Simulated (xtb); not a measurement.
**C3H9OS+ (SMILES C[S+](C)(C)=O) at GFN2-xTB**

Aim: a geometry optimisation of C3H9OS+. 

Program for the calculation: xtb 6.7.1.

5 further runs of the same task are left out: 5 set aside as unsound or not needed.

### Step 1. The structure to begin with

The species is C3H9OS+ (14 atoms), meant as a singlet with charge +1. SMILES: `C[S+](C)(C)=O`. All atoms were displaced at random from a relaxed shape. The run starts from this shape.

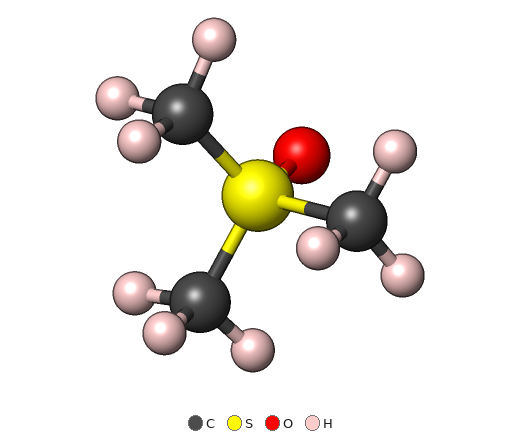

The structure, seen from a chosen angle (carbon dark grey, sulfur yellow, oxygen red, hydrogen pink).

### Step 2. A structure relaxation at GFN2-xTB

mol.xyz reads:

```xyz
14

C     -1.50829000     0.43473000     0.22622000
S      0.09053000     0.46294000    -0.24378000
C      1.11445000     0.29103000     1.09617000
C      0.39782000    -1.18278000    -1.21342000
O      0.41568000     1.63287000    -1.06029000
H     -1.76200000     1.30459000     0.90422000
H     -1.76600000    -0.45515000     0.87683000
H     -2.09234000     0.52450000    -0.67561000
H      0.93774000     1.23562000     1.77034000
H      2.20211000     0.34742000     0.87758000
H      0.87530000    -0.54033000     1.84955000
H      0.13904000    -1.90104000    -0.55494000
H      1.43509000    -1.13842000    -1.53450000
H     -0.29905000    -1.05209000    -2.04967000
```

On the command line:

```bash
$ xtb mol.xyz -c 1 -o lax > run.log
```

Output:

```text
* xtb version 6.7.1
   ID    Z sym.   atoms
    1    6 C      1, 3, 4
    2   16 S      2
    3    8 O      5
    4    1 H      6-14

           -------------------------------------------------
          |                Calculation Setup                |
           -------------------------------------------------

          program call               : xtb mol.xyz -c 1 -o lax
          coordinate file            : mol.xyz
          omp threads                :                     1

           -------------------------------------------------
          |                 G F N 2 - x T B                 |
           -------------------------------------------------

      * Hamiltonian:
        H0-scaling (s, p, d)           1.850000    2.230000    2.230000
        zeta-weighting                 0.500000
      * Dispersion:
        s8                             2.700000
        a1                             0.520000
        a2                             5.000000
        s9                             5.000000
      * Repulsion:
        kExp                           1.500000    1.000000
        rExp                           1.000000
      * Coulomb:
        alpha                          2.000000
        third order                    shell-resolved
        anisotropic                    true
        a3                             3.000000
        a5                             4.000000
        cn-shift                       1.200000
        cn-exp                         4.000000
        max-rad                        5.000000

          ...................................................
          :                      SETUP                      :
          :.................................................:
          :  # basis functions                  35          :
          :  # atomic orbitals                  34          :
          :  # shells                           20          :
          :  # electrons                        32          :
          :  max. iterations                   250          :
          :  Hamiltonian                  GFN2-xTB          :
          :  restarted?                      false          :
          :  GBSA solvation                  false          :
          :  PC potential                    false          :
          :  electronic temp.          300.0000000     K    :
          :  accuracy                    1.0000000          :
          :  -> integral cutoff          0.2500000E+02      :
          :  -> integral neglect         0.1000000E-07      :
          :  -> SCF convergence          0.1000000E-05 Eh   :
          :  -> wf. convergence          0.1000000E-03 e    :
          :  Broyden damping             0.4000000          :
          :  net charge                          1          :
          :  unpaired electrons                  0          :
          ...................................................

 iter      E             dE          RMSdq      gap      omega  full diag
   1    -17.9733865 -0.179734E+02  0.517E+00    7.01       0.0  T
   2    -17.9984714 -0.250849E-01  0.305E+00    6.64       1.0  T
   3    -18.0000743 -0.160291E-02  0.101E+00    6.64       1.0  T
[... 7 lines of this table left out ...]
  11    -18.0012372 -0.645123E-09  0.241E-04    6.67     111.0  T

   *** convergence criteria satisfied after 11 iterations ***

         #    Occupation            Energy/Eh            Energy/eV
      -------------------------------------------------------------
         1        2.0000           -0.9855443             -26.8180
       ...           ...                  ...                  ...
        10        2.0000           -0.6882790             -18.7290
        11        2.0000           -0.6824473             -18.5703
        12        2.0000           -0.6799498             -18.5024
[... 8 lines of this table left out ...]
        21                         -0.1968076              -5.3554
       ...                                ...                  ...
        34                          0.7849382              21.3593
      -------------------------------------------------------------
                  HL-Gap            0.2452578 Eh            6.6738 eV
             Fermi-level           -0.4970549 Eh          -13.5256 eV

 SCC (total)                   0 d,  0 h,  0 min,  0.020 sec
 SCC setup                      ...        0 min,  0.000 sec (  0.852%)
 Dispersion                     ...        0 min,  0.000 sec (  0.826%)
 classical contributions        ...        0 min,  0.000 sec (  0.264%)
 integral evaluation            ...        0 min,  0.003 sec ( 15.440%)
 iterations                     ...        0 min,  0.009 sec ( 46.959%)
 molecular gradient             ...        0 min,  0.007 sec ( 33.904%)
 printout                       ...        0 min,  0.000 sec (  1.522%)

[... 3 lines left out ...]
         :: total energy             -17.800333095320 Eh    ::
[... 39 lines left out ...]
          :   energy convergence         0.2000000E-04 Eh   :
          :   grad. convergence          0.2500000E-02 Eh/α :
[... 26 lines left out ...]
 * total energy  :   -17.8003331 Eh     change       -0.6820500E-10 Eh
[... 16 lines left out ...]
 * total energy  :   -17.8281450 Eh     change       -0.2781192E-01 Eh
[... 16 lines left out ...]
 * total energy  :   -17.8363310 Eh     change       -0.8185960E-02 Eh
[... 18 lines left out ...]
 * total energy  :   -17.8369596 Eh     change       -0.6286592E-03 Eh
[... 18 lines left out ...]
 * total energy  :   -17.8371920 Eh     change       -0.2323899E-03 Eh
[... 17 lines left out ...]
 * total energy  :   -17.8372254 Eh     change       -0.3337323E-04 Eh
[... 17 lines left out ...]
 * total energy  :   -17.8372296 Eh     change       -0.4205957E-05 Eh
[... 4 lines left out ...]
   *** GEOMETRY OPTIMIZATION CONVERGED AFTER 7 ITERATIONS ***
[... 2 lines left out ...]
 total energy gain   :        -0.0368965 Eh      -23.1529 kcal/mol
[... 15 lines left out ...]
 final structure:
[... 39 lines left out ...]
          |                Final Singlepoint                |
[... 18 lines left out ...]
          :  -> SCF convergence          0.1000000E-05 Eh   :
          :  -> wf. convergence          0.1000000E-03 e    :
[... 10 lines left out ...]
   *** convergence criteria satisfied after 3 iterations ***
[... 25 lines left out ...]
         :::::::::::::::::::::::::::::::::::::::::::::::::::::
         ::                     SUMMARY                     ::
         :::::::::::::::::::::::::::::::::::::::::::::::::::::
         :: total energy             -17.837229599686 Eh    ::
         :: gradient norm              0.000712677458 Eh/a0 ::
         :: HOMO-LUMO gap              7.897576566699 eV    ::
         ::.................................................::
         :: SCC energy               -18.045398595214 Eh    ::
         :: -> isotropic ES            0.124413829895 Eh    ::
         :: -> anisotropic ES         -0.006345791613 Eh    ::
         :: -> anisotropic XC          0.010546515564 Eh    ::
         :: -> dispersion             -0.007417455882 Eh    ::
         :: repulsion energy           0.208168995529 Eh    ::
         :: add. restraining           0.000000000000 Eh    ::
         :: total charge               1.000000000000 e     ::
         :::::::::::::::::::::::::::::::::::::::::::::::::::::

           -------------------------------------------------
          |                Property Printout                |
           -------------------------------------------------

    * Orbital Energies and Occupations

         #    Occupation            Energy/Eh            Energy/eV
      -------------------------------------------------------------
         1        2.0000           -0.9865333             -26.8449
       ...           ...                  ...                  ...
         4        2.0000           -0.8121563             -22.0999
         5        2.0000           -0.7859074             -21.3856
         6        2.0000           -0.7321232             -19.9221
[... 20 lines of this table left out ...]
        27                          0.0201025               0.5470
       ...                                ...                  ...
        34                          0.9083971              24.7187
      -------------------------------------------------------------
                  HL-Gap            0.2902306 Eh            7.8976 eV
             Fermi-level           -0.4860883 Eh          -13.2271 eV

     #   Z          covCN         q      C6AA      α(0)
     1   6 C        3.746    -0.198    24.468     7.056
     2  16 S        3.774     0.829   111.717    17.789
     3   6 C        3.746    -0.198    24.469     7.056
[... 10 lines of this table left out ...]
    14   1 H        0.925     0.137     1.483     1.904

 Mol. C6AA /au·bohr⁶  :       1687.347907
 Mol. C8AA /au·bohr⁸  :      45262.106856
 Mol. α(0) /au        :         62.634694

Wiberg/Mayer (AO) data.
largest (>0.10) Wiberg bond orders for each atom

 ---------------------------------------------------------------------------
     #   Z sym  total        # sym  WBO       # sym  WBO       # sym  WBO
 ---------------------------------------------------------------------------
     1   6 C    3.943 --     7 H    0.968     6 H    0.957     8 H    0.957
                             2 S    0.840
     2  16 S    4.476 --     5 O    1.832     3 C    0.840     1 C    0.840
                             4 C    0.840
     3   6 C    3.943 --    11 H    0.968     9 H    0.957    10 H    0.957
                             2 S    0.840
     4   6 C    3.943 --    12 H    0.968    14 H    0.957    13 H    0.957
                             2 S    0.840
     5   8 O    2.095 --     2 S    1.832
     6   1 H    0.981 --     1 C    0.957
     7   1 H    0.986 --     1 C    0.968
[... 6 lines of this table left out ...]
    14   1 H    0.981 --     4 C    0.957
 ---------------------------------------------------------------------------

Topologies differ in total number of bonds
Writing topology from bond orders to xtbtopo.mol

molecular dipole:
                 x           y           z       tot (Debye)
 q only:       -0.195      -0.809       0.589
   full:       -0.219      -0.896       0.649       2.866
molecular quadrupole (traceless):
                xx          xy          yy          xz          yz          zz
 q only:        4.163      -2.618      -4.618       1.785       6.481       0.455
  q+dip:        4.416      -2.782      -4.902       1.894       6.874       0.486
   full:        4.617      -2.906      -5.122       1.980       7.192       0.505

           -------------------------------------------------
          |                Geometry Summary                 |
           -------------------------------------------------

      molecular mass/u    :       93.1678668
   center of mass at/Å    :        0.1124898       0.3634271      -0.2327132
  moments of inertia/u·Å² :        0.1283917E+03   0.1284355E+03   0.1423332E+03
rotational constants/cm⁻¹ :        0.1312985E+00   0.1312537E+00   0.1184378E+00

 * 13 selected distances

     #   Z          #   Z                                           value/Å
     1   6 C        2  16 S                                       1.7982154
     2  16 S        3   6 C                                       1.7983296
     2  16 S        4   6 C                                       1.7983378 (max)
     2  16 S        5   8 O                                       1.4208556
     1   6 C        6   1 H                                       1.0865175
     1   6 C        7   1 H                                       1.0839090
     1   6 C        8   1 H                                       1.0862857
     3   6 C        9   1 H                                       1.0861139
     3   6 C       10   1 H                                       1.0867153
     3   6 C       11   1 H                                       1.0837736
     4   6 C       12   1 H                                       1.0837340 (min)
     4   6 C       13   1 H                                       1.0864966
     4   6 C       14   1 H                                       1.0863544

 * 3 distinct bonds (by element types)

   Z      Z             #   av. dist./Å        max./Å        min./Å
   1 H    6 C           9     1.0855444     1.0867153     1.0837340
   6 C   16 S           3     1.7982943     1.7983378     1.7982154
   8 O   16 S           1     1.4208556     1.4208556     1.4208556

optimized geometry written to: xtbopt.xyz

           -------------------------------------------------
          | TOTAL ENERGY              -17.837229599686 Eh   |
          | GRADIENT NORM               0.000712677458 Eh/α |
          | HOMO-LUMO GAP               7.897576566699 eV   |
           -------------------------------------------------

------------------------------------------------------------------------
------------------------------------------------------------------------
 total:
 * wall-time:     0 d,  0 h,  0 min,  0.177 sec
 *  cpu-time:     0 d,  0 h,  0 min,  0.172 sec
 * ratio c/w:     0.973 speedup
 SCF:
 * wall-time:     0 d,  0 h,  0 min,  0.020 sec
 *  cpu-time:     0 d,  0 h,  0 min,  0.019 sec
 * ratio c/w:     0.949 speedup
 ANC optimizer:
 * wall-time:     0 d,  0 h,  0 min,  0.135 sec
 *  cpu-time:     0 d,  0 h,  0 min,  0.131 sec
 * ratio c/w:     0.974 speedup
```

Standard error:

```text
normal termination of xtb
```

It took 0.22 s on 1 thread of Intel Xeon at 2.50GHz (Skylake/Cascade Lake), shared host.

The path in brief:

| step | energy from the first frame kept (eV) |
| --- | --- |
| 0 | 0.0000 |
| 1 | -0.7568 |
| 2 | -0.9796 |
| 3 | -0.9967 |
| 4 | -1.0030 |
| 5 | -1.0039 |
| 6 | -1.0040 |

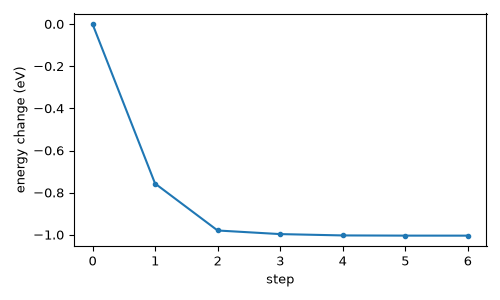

Energy along the run.

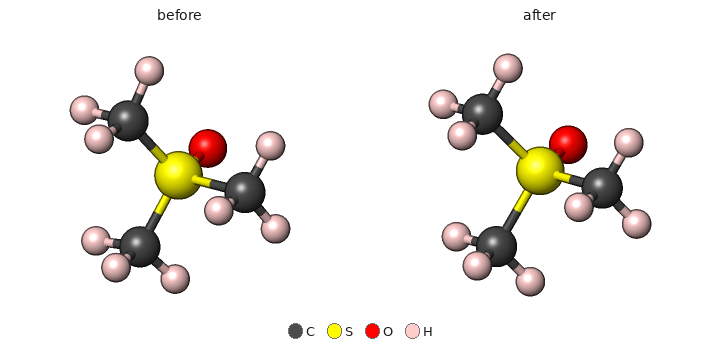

Before and after, at one scale.

After the run. Bond lengths: C1–S2 1.798 Å, S2–C3 1.798 Å, S2–C4 1.798 Å, S2–O5 1.421 Å, C1–H6 1.087 Å, C1–H7 1.084 Å, C1–H8 1.086 Å, C3–H9 1.086 Å, C3–H10 1.087 Å, C3–H11 1.084 Å, C4–H12 1.084 Å, C4–H13 1.086 Å, C4–H14 1.086 Å. Some angles: C1–S2–C3 107.2°, C1–S2–C4 107.2°, C1–S2–O5 111.7°, C3–S2–C4 107.2°, C3–S2–O5 111.7°, C4–S2–O5 111.7°, S2–C1–H6 108.6°, S2–C1–H7 109.5°, S2–C1–H8 108.6°, S2–C3–H9 108.6°.

### Step 3. Results

Level: GFN2-xTB.

| quantity | value |
| --- | --- |
| total energy at the end | -17.83723 Eh |
| HOMO energy | -17.18 eV |
| LUMO energy | -9.28 eV |
| HOMO–LUMO gap | 7.90 eV |
| dispersion energy | -19.47 kJ/mol |
| mean polarisability (D4 model) | 62.6 bohr³ |

What this shows: At the final geometry: Bond lengths: C1–S2 1.798 Å, S2–C3 1.798 Å, S2–C4 1.798 Å, S2–O5 1.421 Å, C1–H6 1.087 Å, C1–H7 1.084 Å, C1–H8 1.086 Å, C3–H9 1.086 Å, C3–H10 1.087 Å, C3–H11 1.084 Å, C4–H12 1.084 Å, C4–H13 1.086 Å, C4–H14 1.086 Å. Some angles: C1–S2–C3 107.2°, C1–S2–C4 107.2°, C1–S2–O5 111.7°, C3–S2–C4 107.2°, C3–S2–O5 111.7°, C4–S2–O5 111.7°, S2–C1–H6 108.6°, S2–C1–H7 109.5°, S2–C1–H8 108.6°, S2–C3–H9 108.6°. The optimisation took 7 steps and changed the energy by -1.004 eV. Mulliken charges run from -0.42 on O5 to +0.83 on S2.
